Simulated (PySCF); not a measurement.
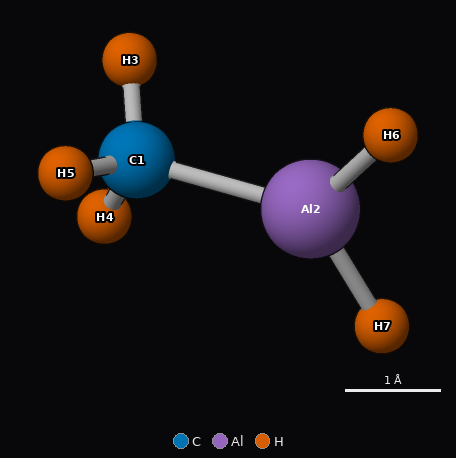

**Figure 1.** The input geometry (ball-and-stick view, seen at a tilt; atoms are numbered from 1 in the order of the input). Sticks mark near contacts.

## CH5Al: geometry relaxation

CH5Al, SMILES [CH3][AlH2], computed with PBE0-D3(BJ)/ma-def2-SVP geometry optimisation, gas phase (PySCF 2.14.0).

The input
```
{"job": {"xc": "PBE0", "basis": "ma-def2-SVP", "d3": "d3bj", "grid": 1, "kind": "geom"}, "charge": 0, "multiplicity": 1}
C     -0.911426    -0.082146    -0.000938
Al     1.063513     0.107956    -0.012587
H     -1.403615     0.528906    -0.768062
H     -1.217571    -1.120508    -0.184407
H     -1.368561     0.209637     0.952772
H      1.809542     1.467086     0.017128
H      2.034785    -1.101123    -0.058060
```

The first line tells a small driver script what to run in PySCF; the rest is the geometry in Å.

Machine: 1 CPU thread, shared host.

Launched with:
```bash
OMP_NUM_THREADS=1 python <driver script> task.json out
```

The program's output
```
step   0  E = -283.24706881  max force = 0.014743
step   1  E = -283.24684607  max force = 0.014284
step   2  E = -283.24862428  max force = 0.008521
step   3  E = -283.24805459  max force = 0.011107
step   4  E = -283.24922017  max force = 0.001506
step   5  E = -283.24923982  max force = 0.001214
step   6  E = -283.24924838  max force = 0.001179
step   7  E = -283.24926237  max force = 0.000239
optimisation converged
```

Trajectory as extended XYZ (Å, eV, eV/Å), 8 frames, from step=0 to step=7
```
7
Properties=species:S:1:pos:R:3:forces:R:3 step=0 energy=-7707.54533
C    -0.9114   -0.0822   -0.0009    0.4045  -0.1272  -0.0844
Al    1.0635    0.1080   -0.0126   -0.7581  -0.0619   0.0145
H    -1.4036    0.5289   -0.7681   -0.0032   0.1924  -0.1572
H    -1.2176   -1.1205   -0.1844    0.0149  -0.1742  -0.0199
H    -1.3686    0.2096    0.9528    0.0104   0.1209   0.2431
H     1.8095    1.4671    0.0171    0.1025   0.6856   0.0215
H     2.0348   -1.1011   -0.0581    0.2290  -0.6356  -0.0176
7
Properties=species:S:1:pos:R:3:forces:R:3 step=1 energy=-7707.53927
C    -0.4442   -0.0314   -0.7861   -0.3843  -0.0601   0.3311
Al    0.5405    0.0054    0.9049    0.7345   0.0910  -0.3134
H    -0.1435    0.6622   -1.5856    0.1491   0.1135   0.1287
H    -0.5710   -1.0275   -1.2339    0.0339  -0.0811   0.0399
H    -1.4502    0.3007   -0.4562   -0.1024  -0.0026  -0.2485
H     0.9035    1.4271    1.5655   -0.1942  -0.1826   0.0264
H     1.1839   -1.3258    1.5362   -0.2367   0.1219   0.0359
7
Properties=species:S:1:pos:R:3:forces:R:3 step=2 energy=-7707.58766
C    -0.4792   -0.0396   -0.7525   -0.3059   0.0579  -0.0777
Al    0.5837    0.0112    0.8750    0.4382   0.0286   0.1031
H    -0.1244    0.6733   -1.5211    0.0071  -0.1076   0.0952
H    -0.5796   -1.0385   -1.2089    0.0599   0.0696   0.0076
H    -1.5011    0.2979   -0.4865    0.0282  -0.0193  -0.0882
H     0.9183    1.4463    1.5346   -0.0881  -0.2626  -0.0261
H     1.2017   -1.3399    1.5045   -0.1392   0.2335  -0.0140
7
Properties=species:S:1:pos:R:3:forces:R:3 step=3 energy=-7707.57215
C     0.0141    0.0108   -0.9125    0.0607  -0.1728   0.1848
Al   -0.0211   -0.0082    1.0524   -0.0416   0.0058  -0.5651
H     0.7905    0.6989   -1.2855    0.0602  -0.0279  -0.0402
H     0.2120   -0.9994   -1.3076    0.0871   0.0635  -0.0522
H    -0.9300    0.3466   -1.3641   -0.1644   0.0950   0.0287
H    -0.1733    1.2898    1.8910   -0.0633   0.5711   0.2364
H     0.1117   -1.3289    1.8636    0.0614  -0.5347   0.2075
7
Properties=species:S:1:pos:R:3:forces:R:3 step=4 energy=-7707.60387
C     0.0195    0.0026   -0.9060    0.0089  -0.0469   0.0210
Al   -0.0188   -0.0174    1.0506    0.0063   0.0102  -0.0591
H     0.7904    0.6993   -1.2800   -0.0055  -0.0306  -0.0093
H     0.2142   -0.9939   -1.3342    0.0332   0.0340  -0.0165
H    -0.9388    0.3563   -1.3232   -0.0309   0.0317   0.0121
H    -0.1757    1.3373    1.8650   -0.0162   0.0774   0.0241
H     0.1138   -1.3745    1.8651    0.0042  -0.0757   0.0278
7
Properties=species:S:1:pos:R:3:forces:R:3 step=5 energy=-7707.60441
C    -0.1749   -0.0140   -0.8880    0.0343   0.0076   0.0472
Al    0.2243   -0.0112    1.0295   -0.0624   0.0001  -0.0242
H     0.4924    0.6807   -1.4256    0.0074   0.0327  -0.0189
H    -0.0780   -1.0030   -1.3602   -0.0130  -0.0379  -0.0008
H    -1.2022    0.3480   -1.0718    0.0036  -0.0027   0.0047
H     0.2254    1.3685    1.8280    0.0156   0.0039  -0.0006
H     0.5180   -1.3591    1.8276    0.0145  -0.0036  -0.0073
7
Properties=species:S:1:pos:R:3:forces:R:3 step=6 energy=-7707.60464
C     0.0534   -0.0016   -0.9011   -0.0273   0.0349  -0.0606
Al   -0.0514   -0.0253    1.0494    0.0460  -0.0120   0.0480
H     0.8332    0.6974   -1.2528   -0.0126  -0.0222   0.0158
H     0.2513   -0.9877   -1.3500    0.0013   0.0111   0.0150
H    -0.8969    0.3730   -1.3238    0.0153  -0.0102  -0.0095
H    -0.2378    1.3438    1.8472   -0.0107  -0.0192  -0.0076
H     0.0530   -1.3900    1.8690   -0.0120   0.0175  -0.0010
7
Properties=species:S:1:pos:R:3:forces:R:3 step=7 energy=-7707.60502
C    -0.0374   -0.0044   -0.9035   -0.0004  -0.0123   0.0004
Al    0.0564   -0.0174    1.0503    0.0009   0.0020   0.0016
H     0.7057    0.6895   -1.3336    0.0017   0.0001   0.0003
H     0.1228   -0.9962   -1.3548    0.0006   0.0065  -0.0024
H    -1.0234    0.3609   -1.2417   -0.0017   0.0015   0.0005
H    -0.0572    1.3530    1.8569   -0.0023   0.0005   0.0007
H     0.2380   -1.3757    1.8646    0.0013   0.0018  -0.0012
```

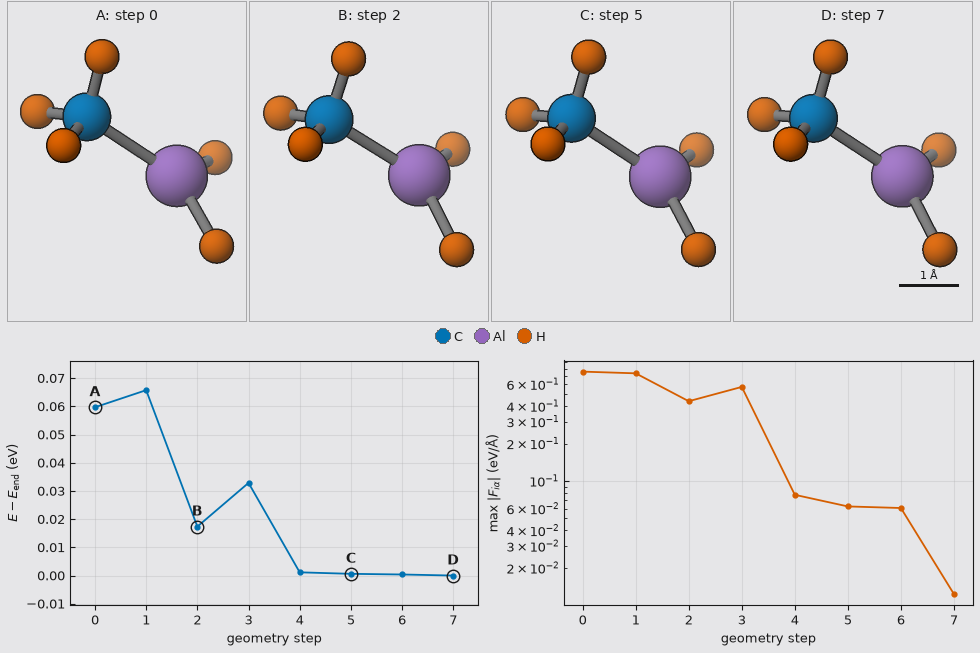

**Figure 2.** Frames of the relaxation (ball-and-stick view, seen at a tilt) above the curves, on which the letters mark them (steps are counted from 0).

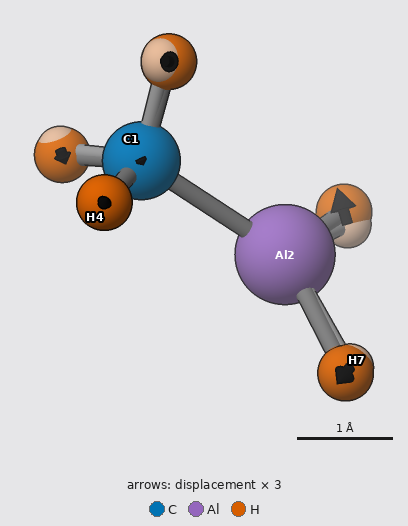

**Figure 3.** Start (faint) and end (solid) with the displacements as black arrows, magnified 3 times (ball-and-stick view, seen at a tilt). The two geometries are laid on each other by the best rigid fit. The largest move after the best rigid fit is that of H6, 0.14 Å. By element the largest moves are H 0.14 Å, C 0.03 Å, Al 0.02 Å. Distances before and after: Al2–H6 1.551 → 1.594 Å, C1–Al2 1.984 → 1.956 Å, C1–H3 1.097 → 1.104 Å. Among the angles that change: H6–Al2–H7 112.5° → 118.8°, C1–Al2–H6 124.2° → 119.8°. After 7 geometry steps the energy has fallen by 0.060 eV. Largest force component: 0.76 eV/Å at the start, 0.012 eV/Å at the end. (Atoms are counted from 1 in the order of the input.)

Summary

```tsv
quantity	value
outcome	converged
total energy	−283.249262 hartree
dipole moment	0.69 D
point group	C1
wall time	7.4 s
peak memory	0.3 GiB
```

Hardware: one thread of Intel Xeon at 2.8 GHz. The machine was shared with other jobs.
